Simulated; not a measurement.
# MgH₂: zone-centre modes as displacements

MgH₂ in the trigonal space group P3̄m1, a = 2.967 Å and c = 4.186 Å. The arrows show how the atoms move in two of the vibrations at the zone centre; half a period later all arrows turn round. Modes computed with LDA by linear response (a plane-wave cutoff of 420 eV and 9 × 9 × 6 k-points), at the computed lattice constants.

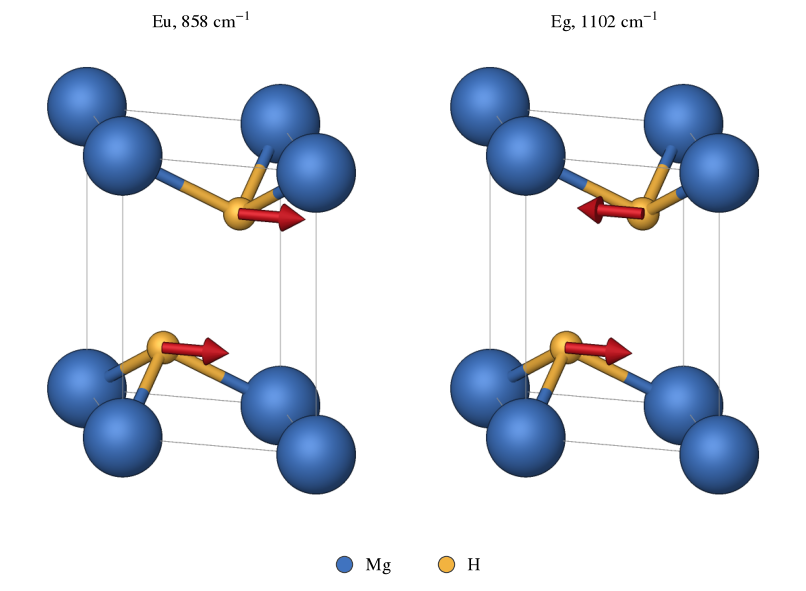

The Eu mode at 858 cm⁻¹ is twofold, so the motion can also point elsewhere; in it H has 92 % of the kinetic energy. The Eg mode at 1102 cm⁻¹ is twofold, so the motion can also point elsewhere; in it only H atoms move. It absorbs no infrared light. For polar vibrations these are the transverse frequencies; the longitudinal partner, which the crystal's own electric field lifts, lies higher.

This is a hypothetical crystal: its structure was drawn up for calculations, not measured.

Cost of the run (DFPT phonons, LDA, MgH2, 3 atoms, k-mesh 9×9×6, cutoff 420 eV): 20 s of wall time on 2 threads of Arm Neoverse V2, shared host.
